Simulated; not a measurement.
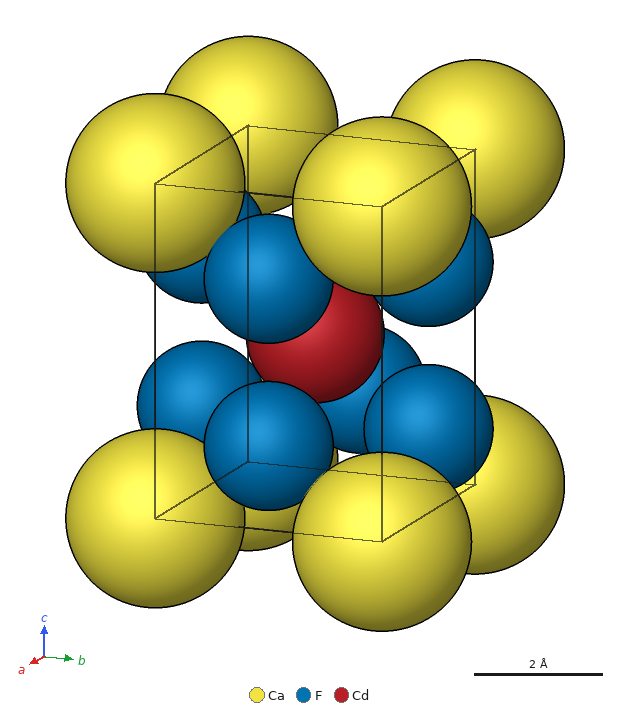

An orthographic space-filling view of the structure, slightly off an axis. The parallelepiped is the conventional unit cell.

CaCdF4, space group P4/mmm (No. 123), a = 3.829 Å, b = 3.829 Å, c = 5.415 Å, α = 90.00°, β = 90.00°, γ = 90.00°. The cell started as a structure type filled with these elements by a generator (whether the compound takes this form wasn't checked). Earlier steps of the study, as a rule a relaxation of our own, may have changed the cell and positions, so they can lie some per cent off the listed ones. It went into a calculation with the program.

This one geometry was computed with an electronic-structure code (DFT, plane waves, PAW) at five levels of theory: PBE0, PBE with spin-orbit coupling, r2SCAN, HSE06 and PBE. It was relaxed beforehand with r2SCAN.

Which level gives the highest pressure at this volume, and what does that say about its equilibrium volume?

Answer. Highest: PBE with spin-orbit coupling (4.4 GPa) and PBE (4.4 GPa), which points to the largest equilibrium volume. Lowest, with the smallest volume: r2SCAN (0.0 GPa). Levels within 0.5 GPa of each other can't be told apart.

How does the band gap change with the level of theory?

Answer. PBE with spin-orbit coupling: a gap of 4.29 eV, indirect; PBE: a gap of 4.29 eV, indirect; r2SCAN: a gap of 4.98 eV, indirect; HSE06: a gap of 6.38 eV, indirect; PBE0: a gap of 7.14 eV, indirect.

Collect the results in a table.

Answer.
| level | cutoff (eV) | k-mesh of the run's cell | gap (eV) | pressure (GPa) |
| --- | --- | --- | --- | --- |
| PBE0 | 420 | 4×4×4 | 7.14 | 1.4 |
| PBE with spin-orbit coupling | 420 | 6×6×6 | 4.29 | 4.4 |
| r2SCAN | 500 | 6×6×6 | 4.98 | 0.0 |
| HSE06 | 420 | 4×4×4 | 6.38 | 1.6 |
| PBE | 420 | 6×6×6 | 4.29 | 4.4 |

Gaps are taken on the k-mesh, the band path or extra points of each run.

Time and hardware: 5 timed runs behind this (inputs of 6 atoms) took 1.1 to 18 s of wall time each (median 5.4 s), on 4 threads of AMD EPYC 9R45 (Zen 5). Of these: PBE band structure, 1.1 s; r2SCAN single point, 1.9 s; PBE0 single point, 17 s; HSE06 single point, 18 s. Launch command: `dft run input.yaml --threads 4 --pin off --max-ram 6451MiB --backend cpu --events-out ev --progress --plain --runs-dir out`. The times give a sense of scale, and aren't a controlled comparison. The hosts were shared, and the program was a development build.
